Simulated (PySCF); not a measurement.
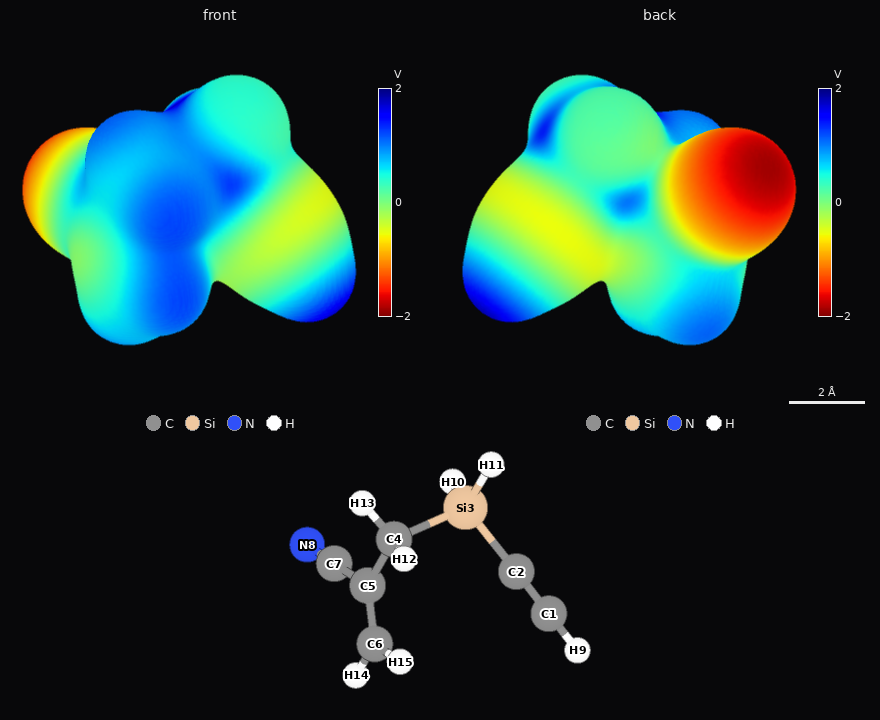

The picture shows: C6H7NSi. The molecular electrostatic potential painted on the density surface at 0.002 e/bohr³, seen from the front and from behind; red is negative and blue positive. The bare structure is drawn below in the same view.

Geometry: GFN2-xTB.

Theory: B3LYP/def2-SVPD, SCF density, gas phase in PySCF 2.14.0.

The calculation's input:

```
{"job": {"kind": "uv", "xc": "B3LYP", "basis": "def2-SVPD", "nstates": 8, "ntriplets": 3}, "charge": 0, "multiplicity": 1}
C     -2.654875    -1.283191     0.416642
C     -2.007330    -0.270718     0.456889
Si    -0.988042     1.271423     0.510643
C      0.429610     1.006506    -0.758413
C      1.243917    -0.188335    -0.394483
C      1.099724    -1.400509    -0.930328
C      2.202518     0.018282     0.627019
N      2.977589     0.212989     1.449561
H     -3.225251    -2.167201     0.385081
H     -0.431270     1.447961     1.852654
H     -1.795099     2.415172     0.075019
H      0.010189     0.869353    -1.755380
H      1.061650     1.895461    -0.776890
H      1.696967    -2.237238    -0.610500
H      0.375288    -1.581967    -1.706149
```

Run with:

```sh
OMP_NUM_THREADS=1 python probes_run.py task.json out
```

Question: Where is the surface potential most negative and most positive?

Answer: The most negative region (about −1.9 V) lies over N8, the most positive (about +1.7 V) over Si3 and H9. N8 is a likely acceptor of a hydrogen bond.

Timing: the TDDFT B3LYP/def2-SVPD run behind this (15 atoms in its input) needed 49 s (wall time) on one thread of Arm Neoverse V2, with a peak memory of 0.86 GiB. The host was shared with other jobs.
